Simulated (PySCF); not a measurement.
## Electronic structure of P₂Sb₂ in real space

The calculation's input:

```
{"job": {"kind": "uv", "xc": "wB97X-D", "basis": "def2-SVPD", "ip": true, "nstates": 10}, "charge": 0, "multiplicity": 1}
P     -0.392269    -0.560975     1.256699
P     -0.117007     1.389428     0.208274
Sb     1.614982    -0.400343    -0.291615
Sb    -1.022416    -0.518550    -1.203838
```

Launched as:

```sh
OMP_NUM_THREADS=1 python probes_run.py task.json out
```

Geometry: PBE0-D3(BJ)/def2-SVP; core potentials replace the inner electrons of Sb.

Theory: wB97X-D/def2-SVPD, SCF density, gas phase, scalar-relativistic core potentials on the heavy atoms in PySCF 2.14.0.

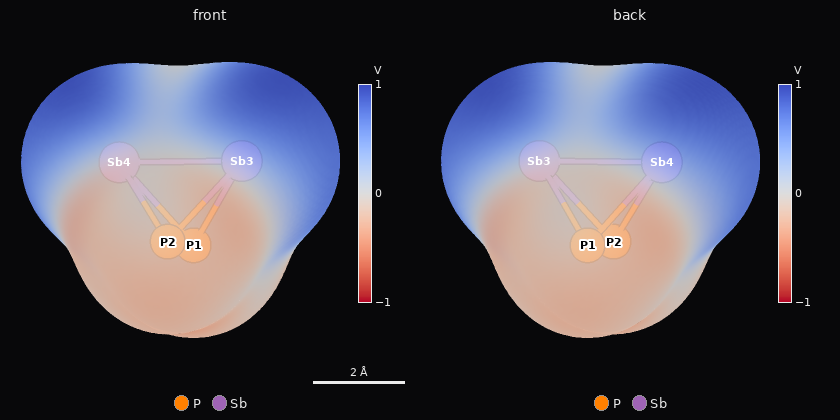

Figure 1. The molecular electrostatic potential painted on the density surface at 0.002 e/bohr³, seen from the front and from behind; red is negative and blue positive.

> Where is the surface potential most negative and most positive?

The most negative region (about −0.4 V) lies over P1 and P2, the most positive (about +0.9 V) over Sb3 and Sb4.

> What dipole moment does the calculation give?

Its dipole moment is 1.68 D.

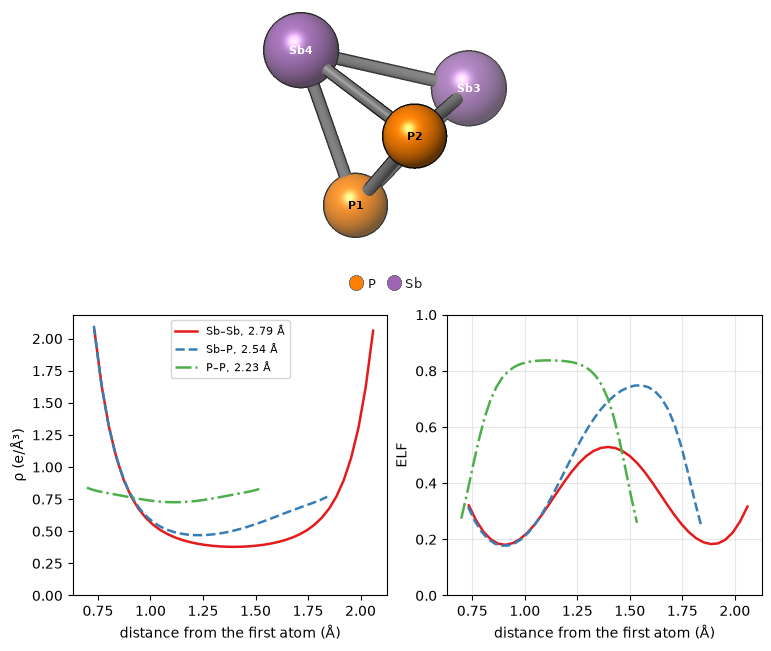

Figure 2. Electron density and ELF along straight lines between neighbouring atoms. The curves leave out the atomic cores. The structure is drawn too.

> What can be read from the curves?

Sb–Sb (2.79 Å): ρ at the midpoint is about 0.38 e/Å³; the ELF reaches about 0.55 near the midpoint.
Sb–P (2.54 Å): ρ at the midpoint is about 0.47 e/Å³; the ELF peaks at about 0.75 in the valence shell of P, 1.0 Å from its nucleus, and drops to about 0.20 between the two atoms.
P–P (2.23 Å): ρ at the midpoint is about 0.73 e/Å³; the ELF peaks at about 0.85 between the atoms; a covalent bond.

Timing: the TDDFT wB97X-D/def2-SVPD run behind this (4 atoms in its input) took 41 s of wall time on one thread of Arm Neoverse V1, with a peak memory of 0.56 GiB. The host was shared with other jobs.
